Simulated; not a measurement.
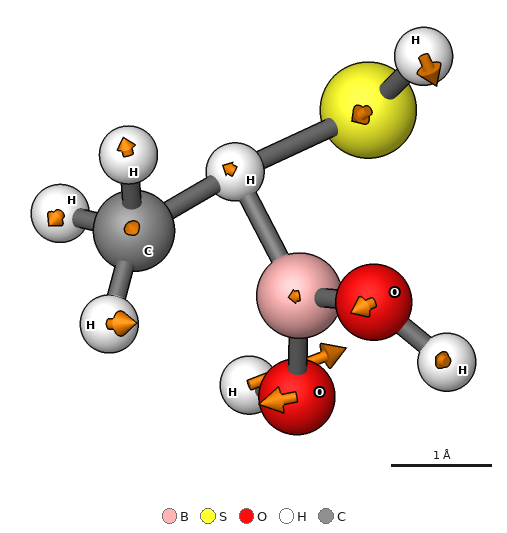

This is a constrained relaxation of CH₇BO₂S. The starting structure is drawn; orange arrows show the displacements, magnified 3 times. The two geometries are superimposed by the best rigid fit.

Style: ball-and-stick. Shown face on.

The reaction that was planned forms B1–C6, S2–H5 and breaks B1–S2, H5–C6 (atoms numbered from 1 in input order).

Method: RKS PBE0-D4/def2-SVP.

Input
```yaml
crystal:
  periodic: [false, false, false]
  atoms:
    - {symbol: B, position_ang: [-0.397700, -0.409000, -0.202800]}
    - {symbol: S, position_ang: [1.226700, 0.089900, -1.758700]}
    - {symbol: O, position_ang: [-0.090000, -1.635200, 0.304000]}
    - {symbol: O, position_ang: [-1.595900, -0.164900, -0.796100]}
    - {symbol: H, position_ang: [0.667500, 0.534900, -0.156400]}
    - {symbol: C, position_ang: [0.116700, 0.863000, 1.043800]}
    - {symbol: H, position_ang: [2.079700, -0.796400, -1.268600]}
    - {symbol: H, position_ang: [-0.584900, -2.356400, -0.083200]}
    - {symbol: H, position_ang: [-1.742900, 0.685900, -1.201500]}
    - {symbol: H, position_ang: [1.027900, 0.689800, 1.609000]}
    - {symbol: H, position_ang: [0.000300, 1.919500, 0.816200]}
    - {symbol: H, position_ang: [-0.707400, 0.578800, 1.694300]}
basis:
  gaussian: {orbitals: def2-SVP}
hamiltonian: {xc: pbe0, dispersion: d4}
relax: {f_tol: 0.04, max_steps: 150, escape_saddle: false, constraints: [{distance: [0, 5]}, {distance: [1, 4]}, {distance: [0, 1]}, {distance: [4, 5]}]}
```

Command:
```bash
dft run in.yaml --threads 8 --pin off --events-out ev --progress --plain --max-ram 19148MiB
```

Atoms of which element are displaced furthest, and by how much?

Answer. Hydrogen: up to 0.37 Å, against 0.14 Å for oxygen.

What did the optimiser do to the structure, and how much energy did it gain?

Answer. The largest move after the best rigid fit is that of H9, 0.37 Å. By element the largest moves are H 0.37 Å, O 0.14 Å, S 0.09 Å, C 0.05 Å, B 0.04 Å. Among the contacts that change: B1–H5 1.424 → 1.453 Å, S2–H7 1.324 → 1.349 Å, C6–H10 1.086 → 1.098 Å, O4–H9 0.954 → 0.961 Å. Bond angles that change, for instance: B1–O4–H9 118.8° → 114.2°, H5–C6–H12 140.5° → 136.0°, B1–O3–H8 114.3° → 110.0°. Among other motions, groups turn about B1–O4 by about 35°. The energy falls by 2.19 kcal/mol in 6 accepted moves (8 points after the start). Largest force component left free by the constraints: 0.64 eV/Å at the start, 0.029 eV/Å at the end. The line search rejected the trial steps at points 3, 7 of the run, counted from 0. The forces were under the threshold at step 6 (counted from 0), but the run went on from there.

The PBE0-D4/def2-SVP run behind this (12 atoms in its input) needed 9 s of wall time on 8 threads of Arm Neoverse V2. The host was shared with other jobs. The program was a development build.
